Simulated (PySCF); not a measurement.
# NMR shielding calculation, with input and output: CH₈ClNSi₄

- system: CH₈ClNSi₄, SMILES N#C[SiH2][Si]([SiH3])([SiH3])Cl
- method: GIAO PBE0/pcSseg-1 NMR shielding, non-relativistic, gas phase (PySCF 2.14.0)

The geometry comes from this level: GFN2-xTB. Figures and captions count atoms from 1; the log counts them from 0 in places.

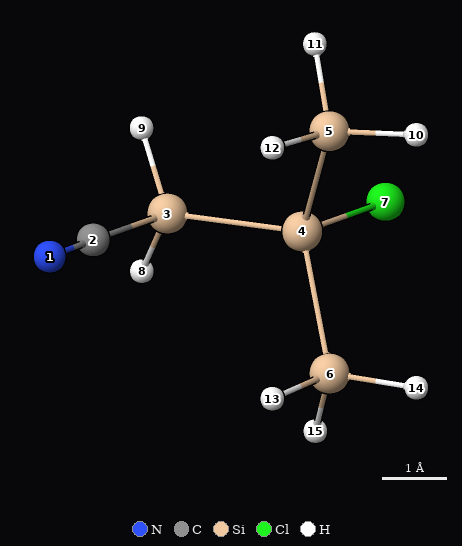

*The structure as given in the input (ball-and-stick view, seen at a tilt; atoms are numbered from 1 in the order of the input).*

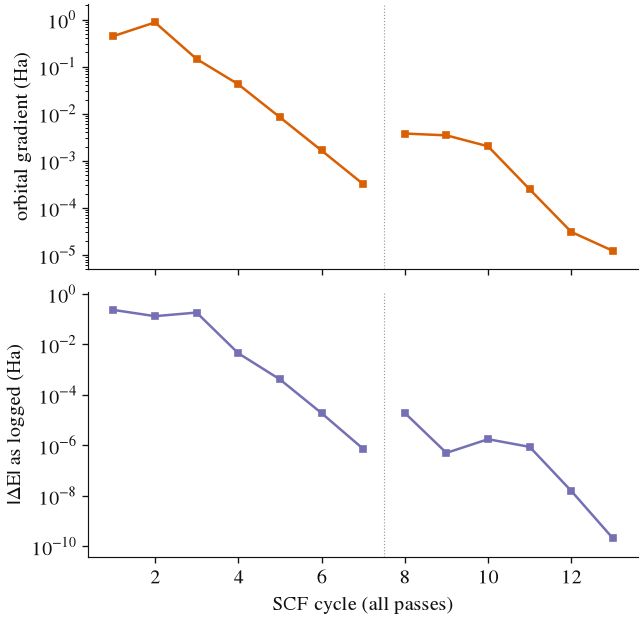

*Convergence of the self-consistent field: orbital gradient and size of the energy change against the SCF cycle. The dotted line marks the change from a coarse to the final integration grid.*

The first 7 cycles use a coarse grid, the final grid takes over at cycle 8, and the field converges after 13 cycles in all.

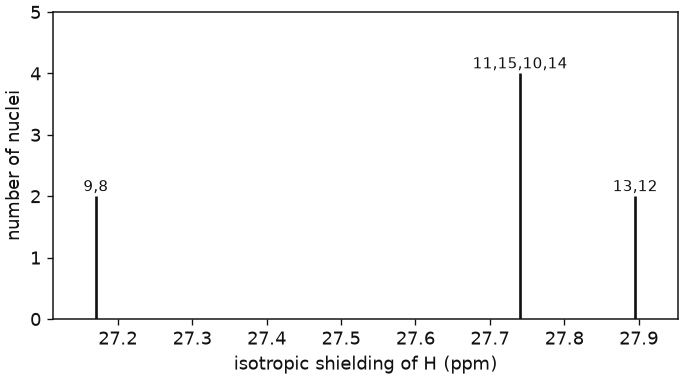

*Isotropic shieldings of the hydrogen nuclei in this fixed geometry, labelled by atom number; shielding grows to the right, so chemical shift grows to the left.*

The least shielded is H9 (27.2 ppm), the most shielded H12 (27.9 ppm).

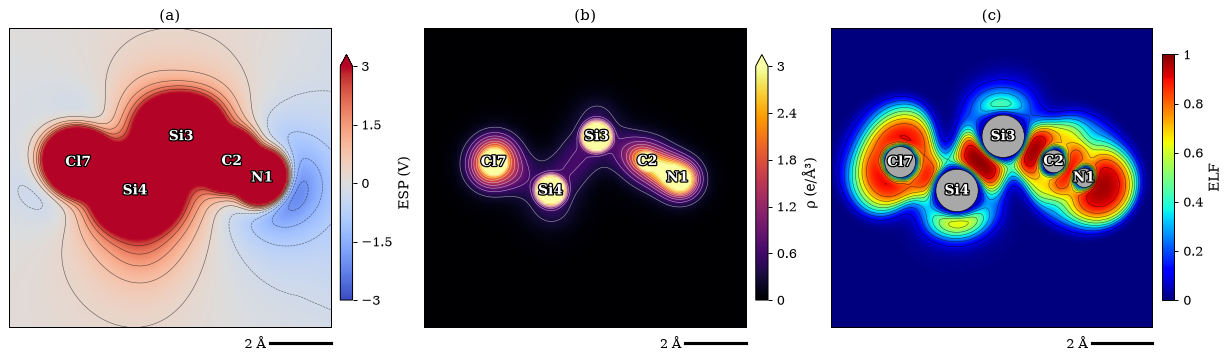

*(a) electrostatic potential; (b) electron density; (c) ELF on the plane of atoms Si3, Si4 and Cl7. Grey discs, where drawn, cover atomic cores.*

Atoms in the plane: N, C, Si and Cl. C–N (1.15 Å): ρ is about 3.6 e/Å³ halfway; the ELF peaks at about 0.90 between the atoms (a double or triple bond).

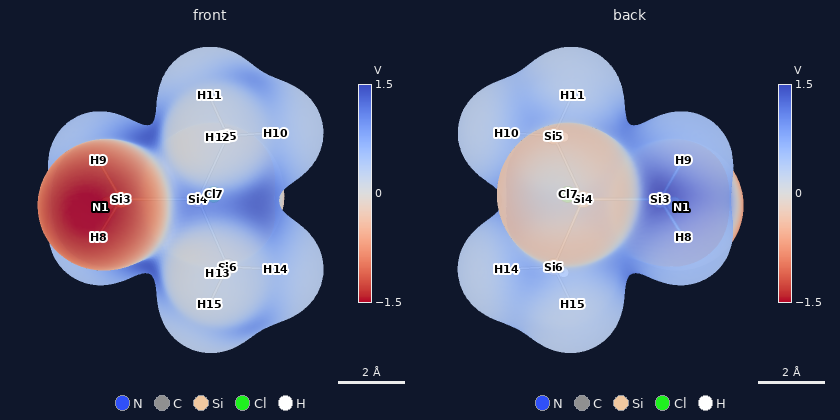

*The electrostatic potential painted on the density surface at 0.001 e/bohr³, seen at a tilt and from behind; red is negative and blue positive.*

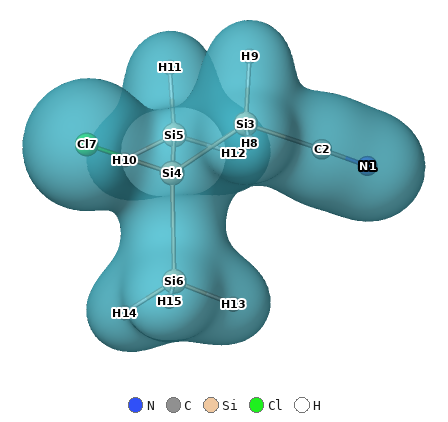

*Isosurface of the total electron density at 0.1 e/Å³ (cyan), seen at an oblique angle.*

At this value the surface is in one piece. On the grid the lowest density along these lines, outside the cores, is 3.3 e/Å³ (C–N, 1.15 Å), 0.72 e/Å³ (C–Si, 1.87 Å), 0.59 e/Å³ (Si–Cl, 2.10 Å) and 0.61 e/Å³ (Si–Si, 2.35 Å).

The input and output of the run follow.

Input
```
{"job": {"kind": "nmr", "xc": "PBE0", "basis": "pcSseg-1"}, "charge": 0, "multiplicity": 1}
N     -1.813629    -1.057630    -2.797537
C     -1.930951    -0.780195    -1.691493
Si    -2.056900    -0.315569     0.111855
Si     0.151569     0.217527     0.718910
Si     1.557293    -1.664019     0.652984
Si     0.920829     2.148688    -0.376329
Cl     0.002212     0.740223     2.748522
H     -3.056994     0.759996     0.121534
H     -2.682007    -1.493959     0.726570
H      2.900748    -1.392031     1.171018
H      1.031804    -2.798625     1.417985
H      1.688950    -2.090662    -0.740116
H      1.026339     1.855836    -1.805693
H      2.238242     2.585222     0.093663
H      0.018081     3.293188    -0.222753
```

The first line tells a small driver script what to run in PySCF; the rest is the geometry in Å.

Command:
```bash
OMP_NUM_THREADS=1 python <driver script> task.json out
```

The program's output
```
coarse grid: 15232 points
cycle   1  E = -1714.9538852643  dE =  2.339e-01  |g| = 4.450e-01  |ddm| = 3.570e+00
cycle   2  E = -1714.8217800831  dE =  1.321e-01  |g| = 8.702e-01  |ddm| = 1.177e+00
cycle   3  E = -1715.0054332184  dE = -1.837e-01  |g| = 1.455e-01  |ddm| = 7.217e-01
cycle   4  E = -1715.0099415797  dE = -4.508e-03  |g| = 4.228e-02  |ddm| = 1.568e-01
cycle   5  E = -1715.0103567421  dE = -4.152e-04  |g| = 8.412e-03  |ddm| = 4.742e-02
cycle   6  E = -1715.0103758629  dE = -1.912e-05  |g| = 1.658e-03  |ddm| = 1.294e-02
cycle   7  E = -1715.0103765970  dE = -7.341e-07  |g| = 3.204e-04  |ddm| = 2.172e-03
final grid: 124632 points
cycle   8  E = -1715.0462566234  dE = -1.945e-05  |g| = 3.793e-03  |ddm| = 1.701e-02
cycle   9  E = -1715.0462561165  dE =  5.070e-07  |g| = 3.473e-03  |ddm| = 5.828e-03
cycle  10  E = -1715.0462578856  dE = -1.769e-06  |g| = 2.031e-03  |ddm| = 3.493e-03
cycle  11  E = -1715.0462587618  dE = -8.763e-07  |g| = 2.476e-04  |ddm| = 1.188e-03
cycle  12  E = -1715.0462587776  dE = -1.573e-08  |g| = 3.080e-05  |ddm| = 2.552e-04
cycle  13  E = -1715.0462587778  dE = -2.083e-10  |g| = 1.220e-05  |ddm| = 5.939e-05
converged SCF energy = -1715.0462587778

GIAO shielding tensors (ppm)
atom      isotropic    diamagn.    paramagn.     s11        s22        s33       span
  0 N     -104.849     337.660    -442.508   -303.675   -303.316    292.445    596.119
  1 C       65.192     264.151    -198.958    -47.993    -45.609    289.179    337.172
  2 Si     450.944     879.472    -428.528    422.016    457.003    473.814     51.798
  3 Si     362.513     880.074    -517.561    294.726    329.763    463.049    168.323
  4 Si     451.800     880.368    -428.567    428.750    449.194    477.458     48.708
  5 Si     451.835     880.370    -428.534    428.793    449.182    477.531     48.738
  6 Cl    1056.536    1148.940     -92.404    995.793   1081.995   1091.819     96.027
  7 H       27.171      27.822      -0.651     23.936     25.279     32.297      8.361
  8 H       27.170      27.816      -0.645     23.934     25.281     32.297      8.363
  9 H       27.764      29.109      -1.346     24.211     25.778     33.301      9.090
 10 H       27.717      29.086      -1.369     24.272     25.713     33.165      8.893
 11 H       27.895      29.923      -2.027     24.313     26.017     33.356      9.044
 12 H       27.895      29.926      -2.031     24.310     26.019     33.358      9.048
 13 H       27.764      29.111      -1.347     24.210     25.780     33.302      9.092
 14 H       27.718      29.088      -1.370     24.275     25.710     33.169      8.894
```

Summary

- outcome: converged
- total energy: −1715.046259 hartree
- HOMO: −8.42 eV
- LUMO: −1.78 eV
- dipole moment: 2.19 D
- isotropic shielding, N: −104.8 ppm
- isotropic shielding, C: 65.2 ppm
- isotropic shielding, Si: 362.5 to 451.8 ppm
- isotropic shielding, Cl: 1056.5 ppm
- isotropic shielding, H: 27.2 to 27.9 ppm
- hardware: 1 CPU thread, shared host
- wall time: 38 s
- peak memory: 0.91 GiB

Hardware: one thread of Arm Neoverse V2. The machine was shared with other jobs.
